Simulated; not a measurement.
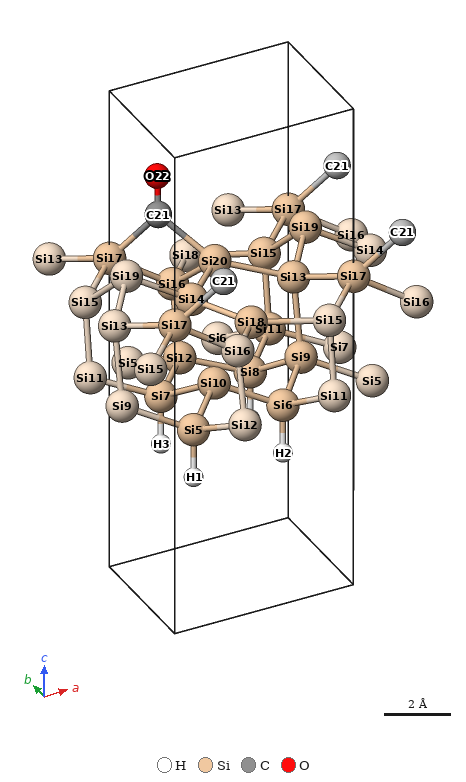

**Figure 1.** The input geometry (ball-and-stick view of the cell of the calculation, with the vacuum cut short, seen slightly off an axis; neighbours outside the cell are drawn fainter; atoms are numbered from 1 in the order of the input). An atom can appear more than once, as a periodic image.

**Nudged elastic band of CH₄OSi₁₆ (part 1 of 3)**

CH₄OSi₁₆ (slab, 22 atoms in the cell), computed with DFT PBE, scalar-relativistic, plane waves, PAW, PAW set soft_1, no spin polarisation.

The run did not end well. The input holds or restrains some coordinates. It belongs to a series of runs on one base structure; here: band between the two ends. Figures and captions count atoms from 1; the log counts them from 0 in places.

### Input
```yaml
crystal:
  lattice:
    - [7.67918, 0.0, 0.0]
    - [3.83959, 6.650365, 0.0]
    - [0.0, 0.0, 16.418765]
  atoms:
    - { symbol: H, position: [0.1666667, 0.1666667, 0.0609059] }
    - { symbol: H, position: [0.6666667, 0.1666667, 0.0609059] }
    - { symbol: H, position: [0.1666667, 0.6666667, 0.0609059] }
    - { symbol: H, position: [0.6666667, 0.6666667, 0.0609059] }
    - { symbol: Si, position: [0.1666667, 0.1666667, 0.1522648] }
    - { symbol: Si, position: [0.6666667, 0.1666667, 0.1522648] }
    - { symbol: Si, position: [0.1666667, 0.6666667, 0.1522648] }
    - { symbol: Si, position: [0.6666667, 0.6666667, 0.1522648] }
    - { symbol: Si, position: [-0.17066149, 0.33516084, 0.20781894] }
    - { symbol: Si, position: [0.33870482, 0.32220265, 0.2059578] }
    - { symbol: Si, position: [-0.1663675, 0.83487403, 0.19770011] }
    - { symbol: Si, position: [0.33314469, 0.83429773, 0.18905919] }
    - { symbol: Si, position: [-0.19737115, 0.37716863, 0.359099] }
    - { symbol: Si, position: [0.25554167, 0.44123282, 0.3593386] }
    - { symbol: Si, position: [-0.18155512, 0.87045964, 0.33934365] }
    - { symbol: Si, position: [0.31692181, 0.90027279, 0.32434856] }
    - { symbol: Si, position: [0.00773516, 0.01655119, 0.38751875] }
    - { symbol: Si, position: [0.46640567, 0.10260242, 0.3390483] }
    - { symbol: Si, position: [-0.06191079, 0.56790391, 0.41762896] }
    - { symbol: Si, position: [0.44264007, 0.59730367, 0.39585834] }
    - { symbol: C, position: [0.20638739, 0.8149359, 0.47892383] }
    - { symbol: O, position: [0.20811013, 0.83701078, 0.54998864] }
basis:
  ecutwfc: 420.0
kpoints:
  mp_grid: { grid: [2, 2, 1] }
hamiltonian:
  xc: pbe
  pseudopotentials: { kind: paw, paw: { folder: soft_1 } }
scf:
  occupations: { method: gaussian, width: 0.05 }
  lower_state_search: "off"
neb:
  images: 7
  f_tol: 0.03
  initial_path: idpp
  max_iterations: 45
  constraints: [{ sites: [0, 1, 2, 3, 4, 5, 6, 7] }]
  final_atoms:
    - { symbol: H, position: [0.16666666, 0.16666666, 0.06090592] }
    - { symbol: H, position: [0.66666664, 0.16666666, 0.06090592] }
    - { symbol: H, position: [0.16666666, 0.66666663, 0.06090592] }
    - { symbol: H, position: [0.66666664, 0.66666663, 0.06090592] }
    - { symbol: Si, position: [0.16666666, 0.16666666, 0.1522648] }
    - { symbol: Si, position: [0.66666664, 0.16666666, 0.1522648] }
    - { symbol: Si, position: [0.16666666, 0.66666663, 0.1522648] }
    - { symbol: Si, position: [0.66666664, 0.66666663, 0.1522648] }
    - { symbol: Si, position: [-0.16977973, 0.33549578, 0.20902246] }
    - { symbol: Si, position: [0.33498954, 0.32672363, 0.20353969] }
    - { symbol: Si, position: [-0.16644868, 0.83459131, 0.19513561] }
    - { symbol: Si, position: [0.33306266, 0.83290621, 0.19363876] }
    - { symbol: Si, position: [-0.218645, 0.41768253, 0.35698706] }
    - { symbol: Si, position: [0.24501052, 0.43630931, 0.35219822] }
    - { symbol: Si, position: [-0.17476778, 0.87075363, 0.33528377] }
    - { symbol: Si, position: [0.31978674, 0.92796791, 0.32692673] }
    - { symbol: Si, position: [0.02584717, -0.01141305, 0.39011137] }
    - { symbol: Si, position: [0.48168153, 0.10893464, 0.33832733] }
    - { symbol: Si, position: [-0.06842889, 0.58550277, 0.41878828] }
    - { symbol: Si, position: [0.42992311, 0.59036587, 0.38378101] }
    - { symbol: C, position: [0.27734949, 0.83275523, 0.42913995] }
    - { symbol: O, position: [-0.12622439, 1.21921302, 0.42218665] }
  order_check: true
```

Run on 1 thread of AMD EPYC (Zen 5), 32 GiB of memory available, shared host.

Launch command:
```bash
dft run input.yaml --threads 1 --pin off --max-ram 3072MiB --backend cpu --events-out ev --progress --plain --runs-dir out
```

### What the program printed
```
Warning: neb: disabling space-group detection — the band's intermediate images generally break the endpoint symmetry, so no spatial operation reduces the k-mesh or symmetrises the density, except that a semilocal band can use its path's symmetry ahead of convergence; time reversal is kept, so that k and −k are solved as one point where they differ and the mesh holds both, and exact exchange and, on two spinor components, a DFT+U term hold to it where the run has them: on two components no moment then forms, and a state that bears one, which a typed moment (crystal.atoms[].spin; refused beside efield: under a hybrid functional) reaches, can lie lower, under hf by electronvolts; crystal.symmetry.detect: false (a key that needs symmetry detection or time reversal refuses this as the deck is read) with time_reversal: false beside it drops time reversal too
Engine: dft, x86_64-unknown-linux-gnu
Pseudopotentials: kind: paw
Pseudopotential: H, paw, valence charge 1, recommended cutoff 420 eV (normal), [file]
Pseudopotential: Si, paw, valence charge 4, recommended cutoff 420 eV (normal), [file]
Pseudopotential: C, paw, valence charge 4, recommended cutoff 420 eV (normal), [file]
Pseudopotential: O, paw, valence charge 6, recommended cutoff 420 eV (normal), [file]
Functional definition: PBE
  parameter kappa = 0.804
  parameter beta = 0.06672455060314922
  exchange = pbe_x(kappa = kappa, mu = beta*pi^2/3)
  correlation = pbe_c(beta = beta)
NEB image 0
Crystal: 22 atoms, lattice volume = 838.496 Å³
Basis set: ecut = 420 eV, 16393 PW (Γ), exchange–correlation on 108×108×240 points (8 copies of the dense FFT grid, shifted against one another)
Bands: 61, of which v1, the nominal top of the filled ones, is band 39 counted from 1 (38 counted from 0)
Symmetry: 1 space group operations
k-points: 4
Non-local potential: H, projectors of the file, l = 0: 2, l = 1: 1
Non-local potential: Si, projectors of the file, l = 0: 2, l = 1: 2, l = 2: 1
Non-local potential: C, projectors of the file, l = 0: 2, l = 1: 2, l = 2: 1
Non-local potential: O, projectors of the file, l = 0: 2, l = 1: 2, l = 2: 1
PAW form: soft (Blöchl's): semilocal exchange-correlation on the pseudo side does not see the compensation charge
PAW one-centre angular grid: H, 110 points (default); XC on 64 Gauss nodes
PAW one-centre angular grid: Si, 110 points (default); XC on 64 Gauss nodes
PAW one-centre angular grid: C, 110 points (default); XC on 64 Gauss nodes
PAW one-centre angular grid: O, 110 points (default); XC on 64 Gauss nodes
Initial density: superposition of atomic densities (neutral atoms: chi_scale 0, normalization atom)
Initial wavefunctions: pseudopotential atomic-orbital guess
Functional: x = pbe(κ = 0.804, μ = 0.2195149727645171), c = pbe(β = 0.06672455060314922)
SCF iter   1: F=—  HF=-11051.893328 eV  |F-HF|=—  |Δ(HF+E_count)|=         —  Δρ=4.16e-2  dr2=1.43e1  ethr=3.10e-3  ⟨swp⟩=10.5  Hψ=1696  notcnv=0  defer=26
preconditioner: auto → Resta (q_TF=auto, 1.836 Å⁻¹)  ε∞=2.8  [insulator: Δε(μ)=0.932 eV  Ē_g=8.448 eV  σ=0.050 eV  W_gap=1.00  n_scr=92 (ndim 8)  ℏωp=11.2 eV  f_vac=0.435  D(μ)=0.00/eV (n_scr^D=0)  ε∞_Penn≈2.8  vacuum switching on, ρ_ref=5.2e-3 e/Å³]
SCF iter   2: F=—  HF=-11048.871218 eV  |F-HF|=—  |Δ(HF+E_count)|=    3.02e0  Δρ=2.22e-2  dr2=4.09e0  ethr=3.10e-3  ⟨swp⟩=3.5  Hψ=482  notcnv=0  defer=68
SCF iter   3: F=—  HF=-11048.305915 eV  |F-HF|=—  |Δ(HF+E_count)|=   5.65e-1  Δρ=1.49e-2  dr2=1.96e0  ethr=3.10e-3  ⟨swp⟩=3.0  Hψ=474  notcnv=0  defer=66
SCF iter   4: F=—  HF=-11047.930920 eV  |F-HF|=—  |Δ(HF+E_count)|=   3.75e-1  Δρ=2.70e-3  dr2=1.16e-1  ethr=2.51e-3  ⟨swp⟩=2.8  Hψ=413  notcnv=0  defer=64
SCF iter   5: F=—  HF=-11047.926087 eV  |F-HF|=—  |Δ(HF+E_count)|=   4.83e-3  Δρ=1.09e-3  dr2=2.72e-2  ethr=1.49e-4  ⟨swp⟩=3.2  Hψ=388  notcnv=0  defer=64
SCF iter   6: F=—  HF=-11047.927973 eV  |F-HF|=—  |Δ(HF+E_count)|=   1.89e-3  Δρ=5.72e-4  dr2=5.21e-3  ethr=3.49e-5  ⟨swp⟩=2.0  Hψ=233  notcnv=0  defer=64
SCF iter   7: F=—  HF=-11047.928979 eV  |F-HF|=—  |Δ(HF+E_count)|=   1.01e-3  Δρ=2.36e-4  dr2=6.89e-4  ethr=6.67e-6  ⟨swp⟩=2.0  Hψ=298  notcnv=0  defer=64
SCF iter   8: F=—  HF=-11047.929210 eV  |F-HF|=—  |Δ(HF+E_count)|=   2.32e-4  Δρ=6.45e-5  dr2=4.98e-5  ethr=8.84e-7  ⟨swp⟩=2.0  Hψ=335  notcnv=0  defer=64
SCF iter   9: F=—  HF=-11047.929157 eV  |F-HF|=—  |Δ(HF+E_count)|=   5.37e-5  Δρ=1.77e-5  dr2=4.10e-6  ethr=6.39e-8  ⟨swp⟩=2.5  Hψ=354  notcnv=0  defer=64
SCF iter  10: F=—  HF=-11047.929159 eV  |F-HF|=—  |Δ(HF+E_count)|=   2.63e-6  Δρ=5.99e-6  dr2=6.51e-7  ethr=5.26e-9  ⟨swp⟩=2.0  Hψ=289  notcnv=0  defer=64
SCF iter  11: F=-11047.929160 eV  HF=-11047.929160 eV  |F-HF|=2.58e-9  |Δ(HF+E_count)|=   1.37e-7  Δρ=2.00e-6  dr2=5.99e-8  ethr=1.28e-10  ⟨swp⟩=4.0  Hψ=972  notcnv=0
SCF 1 converged in 11 iterations: F = -11047.929160 eV  dr2 = 5.99e-8
  greatest PAW one-centre occupation: 0.885 electrons in one spin orbital (limit 2), on the O atom at site 21 (counted from 0), in its partial waves of l = 0
NSCF: frozen V_eff on 4 k-points
NEB image 8
SCF iter   1: F=—  HF=-11055.464035 eV  |F-HF|=—  |Δ(HF+E_count)|=         —  Δρ=5.03e-2  dr2=2.61e1  ethr=3.10e-3  ⟨swp⟩=9.0  Hψ=1507  notcnv=0  defer=26
preconditioner: auto → Resta (q_TF=auto, 1.836 Å⁻¹)  ε∞=2.7  [insulator: Δε(μ)=0.969 eV  Ē_g=8.586 eV  σ=0.050 eV  W_gap=1.00  n_scr=92 (ndim 8)  ℏωp=11.0 eV  f_vac=0.456  D(μ)=0.00/eV (n_scr^D=0)  ε∞_Penn≈2.7  vacuum switching on, ρ_ref=5.3e-3 e/Å³]
SCF iter   2: F=—  HF=-11049.961941 eV  |F-HF|=—  |Δ(HF+E_count)|=    5.50e0  Δρ=2.59e-2  dr2=7.29e0  ethr=3.10e-3  ⟨swp⟩=4.5  Hψ=622  notcnv=0  defer=64
SCF iter   3: F=—  HF=-11048.963598 eV  |F-HF|=—  |Δ(HF+E_count)|=   9.98e-1  Δρ=1.23e-2  dr2=2.49e0  ethr=3.10e-3  ⟨swp⟩=3.5  Hψ=505  notcnv=0  defer=59
SCF iter   4: F=—  HF=-11048.617854 eV  |F-HF|=—  |Δ(HF+E_count)|=   3.46e-1  Δρ=5.51e-3  dr2=6.61e-1  ethr=3.10e-3  ⟨swp⟩=3.0  Hψ=301  notcnv=0  defer=64
SCF iter   5: F=—  HF=-11048.513285 eV  |F-HF|=—  |Δ(HF+E_count)|=   1.05e-1  Δρ=1.33e-3  dr2=1.91e-2  ethr=8.48e-4  ⟨swp⟩=3.0  Hψ=388  notcnv=0  defer=64
SCF iter   6: F=—  HF=-11048.519522 eV  |F-HF|=—  |Δ(HF+E_count)|=   6.24e-3  Δρ=4.95e-4  dr2=2.71e-3  ethr=2.45e-5  ⟨swp⟩=2.8  Hψ=398  notcnv=0  defer=64
SCF iter   7: F=—  HF=-11048.521197 eV  |F-HF|=—  |Δ(HF+E_count)|=   1.68e-3  Δρ=1.76e-4  dr2=4.55e-4  ethr=3.47e-6  ⟨swp⟩=2.5  Hψ=316  notcnv=0  defer=64
SCF iter   8: F=—  HF=-11048.521262 eV  |F-HF|=—  |Δ(HF+E_count)|=   6.49e-5  Δρ=8.24e-5  dr2=6.77e-5  ethr=5.84e-7  ⟨swp⟩=2.0  Hψ=336  notcnv=0  defer=64
SCF iter   9: F=—  HF=-11048.521223 eV  |F-HF|=—  |Δ(HF+E_count)|=   3.92e-5  Δρ=2.66e-5  dr2=6.93e-6  ethr=8.69e-8  ⟨swp⟩=2.0  Hψ=365  notcnv=0  defer=64
SCF iter  10: F=—  HF=-11048.521225 eV  |F-HF|=—  |Δ(HF+E_count)|=   1.83e-6  Δρ=7.02e-6  dr2=4.57e-7  ethr=8.88e-9  ⟨swp⟩=2.0  Hψ=336  notcnv=0  defer=64
SCF iter  11: F=-11048.521225 eV  HF=-11048.521225 eV  |F-HF|=1.39e-8  |Δ(HF+E_count)|=   4.06e-7  Δρ=2.33e-6  dr2=6.15e-8  ethr=1.28e-10  ⟨swp⟩=5.0  Hψ=863  notcnv=0
SCF 2 converged in 11 iterations: F = -11048.521225 eV  dr2 = 6.15e-8
[...]
  greatest PAW one-centre occupation: 0.867 electrons in one spin orbital (limit 2), on the O atom at site 21 (counted from 0), in its partial waves of l = 0
NSCF: frozen V_eff on 4 k-points
NEB end point (image 0): max|allowed force component| = 1.042e-2 eV/Å (the criterion of neb.relax_end_points is 1.000e-2)
NEB end point (image 8): max|allowed force component| = 1.329e-2 eV/Å (the criterion of neb.relax_end_points is 1.000e-2)
NEB image 1
preconditioner: auto → Resta (q_TF=auto, 1.836 Å⁻¹)  ε∞=2.8  [insulator: Δε(μ)=0.714 eV  Ē_g=8.293 eV  σ=0.050 eV  W_gap=1.00  n_scr=92 (ndim 8)  ℏωp=11.2 eV  f_vac=0.436  D(μ)=0.00/eV (n_scr^D=0)  ε∞_Penn≈2.8  vacuum switching on, ρ_ref=5.0e-3 e/Å³]
  greatest PAW one-centre occupation: 0.875 electrons in one spin orbital (limit 2), on the O atom at site 21 (counted from 0), in its partial waves of l = 0
NEB image 2
preconditioner: auto → Resta (q_TF=auto, 1.836 Å⁻¹)  ε∞=2.9  [insulator: Δε(μ)=0.303 eV  Ē_g=8.164 eV  σ=0.050 eV  W_gap=1.00  n_scr=92 (ndim 8)  ℏωp=11.2 eV  f_vac=0.438  D(μ)=0.00/eV (n_scr^D=0)  ε∞_Penn≈2.9  vacuum switching on, ρ_ref=4.8e-3 e/Å³]
preconditioner: auto → LDOS  [metal: Δε(μ)=0.038 eV  Ē_g=8.007 eV  σ=0.050 eV  W_gap=0.41  n_scr=92 (ndim 8)  ℏωp=11.2 eV  f_vac=0.446  D(μ)=9.95/eV (n_scr^D=36)  β→1.0]
  greatest PAW one-centre occupation: 0.880 electrons in one spin orbital (limit 2), on the O atom at site 21 (counted from 0), in its partial waves of l = 0
NEB image 3
preconditioner: auto → LDOS  [metal: Δε(μ)=0.034 eV  Ē_g=8.096 eV  σ=0.050 eV  W_gap=0.37  n_scr=92 (ndim 8)  ℏωp=11.2 eV  f_vac=0.439  D(μ)=11.85/eV (n_scr^D=50)  β→1.0]
  greatest PAW one-centre occupation: 0.882 electrons in one spin orbital (limit 2), on the O atom at site 21 (counted from 0), in its partial waves of l = 0
NEB image 4
preconditioner: auto → LDOS  [insulator: Δε(μ)=0.079 eV  Ē_g=8.122 eV  σ=0.050 eV  W_gap=0.74  n_scr=92 (ndim 8)  ℏωp=11.2 eV  f_vac=0.442  D(μ)=6.05/eV (n_scr^D=22)  ε∞_Penn≈2.9  β→1.0]
NEB image 5
preconditioner: auto → LDOS  [insulator: Δε(μ)=0.086 eV  Ē_g=8.208 eV  σ=0.050 eV  W_gap=0.78  n_scr=92 (ndim 8)  ℏωp=11.2 eV  f_vac=0.445  D(μ)=5.77/eV (n_scr^D=22)  ε∞_Penn≈2.9  β→1.0]
NEB image 6
preconditioner: auto → Resta (q_TF=auto, 1.836 Å⁻¹)  ε∞=2.8  [insulator: Δε(μ)=0.266 eV  Ē_g=8.358 eV  σ=0.050 eV  W_gap=1.00  n_scr=92 (ndim 8)  ℏωp=11.2 eV  f_vac=0.449  D(μ)=0.01/eV (n_scr^D=0)  ε∞_Penn≈2.8  vacuum switching on, ρ_ref=5.1e-3 e/Å³]
preconditioner: auto → LDOS  [insulator: Δε(μ)=0.091 eV  Ē_g=8.282 eV  σ=0.050 eV  W_gap=0.80  n_scr=92 (ndim 8)  ℏωp=11.3 eV  f_vac=0.459  D(μ)=6.88/eV (n_scr^D=36)  ε∞_Penn≈2.9  β→1.0]
  greatest PAW one-centre occupation: 0.878 electrons in one spin orbital (limit 2), on the O atom at site 21 (counted from 0), in its partial waves of l = 0
NEB image 7
preconditioner: auto → Resta (q_TF=auto, 1.836 Å⁻¹)  ε∞=2.7  [insulator: Δε(μ)=0.875 eV  Ē_g=8.579 eV  σ=0.050 eV  W_gap=1.00  n_scr=92 (ndim 8)  ℏωp=11.2 eV  f_vac=0.453  D(μ)=0.00/eV (n_scr^D=0)  ε∞_Penn≈2.7  vacuum switching on, ρ_ref=5.3e-3 e/Å³]
preconditioner: auto → LDOS  [insulator: Δε(μ)=0.143 eV  Ē_g=8.145 eV  σ=0.050 eV  W_gap=0.96  n_scr=92 (ndim 8)  ℏωp=11.2 eV  f_vac=0.463  D(μ)=1.46/eV (n_scr^D=2)  ε∞_Penn≈2.9  β→1.0]
  greatest PAW one-centre occupation: 0.872 electrons in one spin orbital (limit 2), on the O atom at site 21 (counted from 0), in its partial waves of l = 0
NEB iter   1: max|band force component| = 8.033e0 eV/Å  barrier→ = 6.0009 eV  barrier← = 6.5930 eV  Δτ_max = 0.2000 Å  (111 SCF iters)
```

Timing: the PBE path search behind this (22 atoms in its input) lasted 35 min of wall time on one thread of AMD EPYC 9R45 (Zen 5). The machine was shared with other jobs. The program was a development build.
